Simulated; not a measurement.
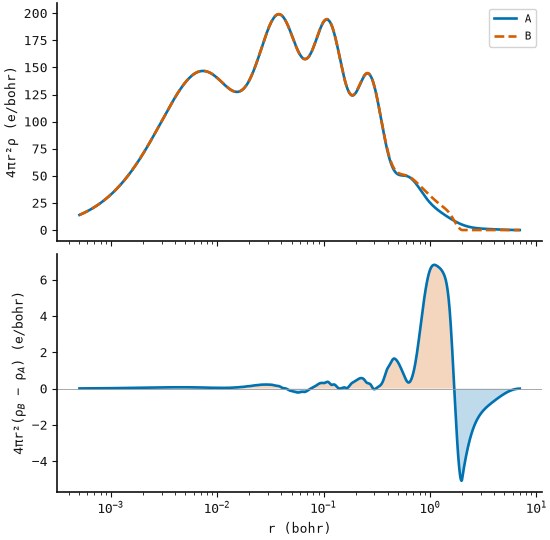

The neutral einsteinium atom in [Rn] 5f11 7s2 was computed in two surroundings: the hard spherical wall at 2 bohr; the hard spherical wall at 7 bohr. Method: scalar-relativistic Kohn-Sham, LDA (Slater exchange, Perdew-Wang correlation), spin-unpolarised, spherical densities, finite nucleus; computed with the in-house radial solver.

The plot shows both radial densities and the radial density of run B less that of run A; on the logarithmic r axis, areas aren't charges.

### Which run is A and which is B? Where does the charge move?

A is the hard spherical wall at 7 bohr; B is the hard spherical wall at 2 bohr. B holds 5.3 electrons more than A where the difference is positive (most at r = 1.1 bohr) and 5.3 electrons fewer where it is negative (most at r = 2.0 bohr), with no net change. The tighter surroundings push the outer density inwards. The energy of B less that of A is 682.0 eV.

Time and hardware: of two timed runs behind this, the shorter took 0.2 s of wall time and the longer 0.23 s, on one thread (processor not recorded).
